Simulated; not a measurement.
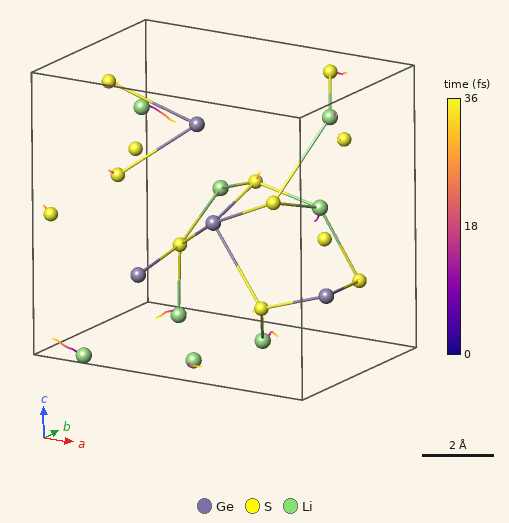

Molecular dynamics of an amorphous cell of composition Li$_{2}$GeS$_{3}$ (24 atoms in the cell), 36 fs long. Lines trace each atom's path, coloured by time; spheres stand at the starting positions. Seen slightly off an axis in the simulation cell.

Method: DFT PBE+D3(BJ), scalar-relativistic, plane waves, PAW. Settings: plane-wave cutoff 320 eV; k-point mesh 1 × 1 × 1; Fermi-Dirac smearing 0.155 eV; volume 1.05 times that of the reference cell; set temperature 1800 K; time step 1.5 fs.

Input file:
```yaml
crystal:
  lattice:
    - [8.149213, 0.260884, -0.382563]
    - [0.260884, 8.10744, -0.078145]
    - [-0.382563, -0.078145, 8.227437]
  atoms:
    - { symbol: Ge, position: [0.4914284968, 0.4256678184, 0.4664448488] }
    - { symbol: Ge, position: [0.2648008221, 0.2963359705, 0.2697683612] }
    - { symbol: Ge, position: [0.9490298315, 0.3363941806, 0.2977925004] }
    - { symbol: Ge, position: [0.4360516146, 0.4203822123, 0.80793842] }
    - { symbol: S, position: [0.6800334959, 0.398541572, 0.198300436] }
    - { symbol: S, position: [0.1474812854, 0.4015879634, 0.5858711036] }
    - { symbol: S, position: [0.9392981064, 0.6495519278, 0.291994004] }
    - { symbol: S, position: [0.7433796625, 0.9852018289, 0.6984878991] }
    - { symbol: S, position: [0.1457871073, 0.3337610939, 0.9299413861] }
    - { symbol: S, position: [0.3649571079, 0.0488241242, 0.779445714] }
    - { symbol: S, position: [0.2973856517, 0.5873962873, 0.3282933359] }
    - { symbol: S, position: [0.7556015338, 0.3336533843, 0.5972366335] }
    - { symbol: S, position: [0.0312872097, 0.0851288968, 0.4872694001] }
    - { symbol: S, position: [0.77913823, 0.7845226813, 0.981625116] }
    - { symbol: S, position: [0.6952768567, 0.9190424008, 0.3497909282] }
    - { symbol: S, position: [0.5463344947, 0.669476654, 0.5765154847] }
    - { symbol: Li, position: [0.5949853115, 0.6059976004, 0.0320426362] }
    - { symbol: Li, position: [0.817821236, 0.5946293224, 0.541499696] }
    - { symbol: Li, position: [0.2649555659, 0.6460379509, 0.0626665475] }
    - { symbol: Li, position: [0.1858170018, 0.0011260084, 0.0273094492] }
    - { symbol: Li, position: [0.5677865371, 0.065402311, 0.0594868127] }
    - { symbol: Li, position: [0.3042344367, 0.9300571868, 0.4658380533] }
    - { symbol: Li, position: [0.8871941917, 0.5259701692, 0.8866519645] }
    - { symbol: Li, position: [0.0924428706, 0.7424147114, 0.7538928471] }
  symmetry: { detect: false }
basis:
  ecutwfc: 320
  xc_grid: 1
kpoints:
  mp_grid: { grid: [1, 1, 1], shift: [0.25, 0.25, 0.25] }
hamiltonian:
  xc: pbe
  dispersion: d3bj
scf:
  occupations: { method: fermi_dirac, width: 0.1551 }
  lower_state_search: "off"
  convergence: { dr2_threshold: 1.0e-05 }
output:
  forces: true
  stress: true
md:
  timestep: 1.5
  n_steps: 24
  ensemble: nvt_langevin
  friction: 0.03
  temperature: 1800.0
  initial_velocities: maxwell_boltzmann
  seed: 90432
```

Run as
```bash
dft run input.yaml --threads 2 --pin off --max-ram 5120MiB --backend cpu --events-out ev --progress --plain --runs-dir out
```

How do the atoms move?

Answer. Root-mean-square distances from the starting positions over the second half, with the common drift of all atoms taken out: Li 0.60 Å, S 0.25 Å, Ge 0.13 Å. The run lasts only 36 fs, too short to tell vibration from diffusion.

Limits of the set-up: the cutoff lies below the recommended one; the periodic images lie only 8.1 Å apart, so the values are limited by the cell's size.

The PBE+D3(BJ) dynamics run behind this (24 atoms in its input) took 54 s of wall time on 2 threads of Arm Neoverse V1, with a peak memory of 0.53 GiB. The host was shared, so the time is rough. The program was a development build.
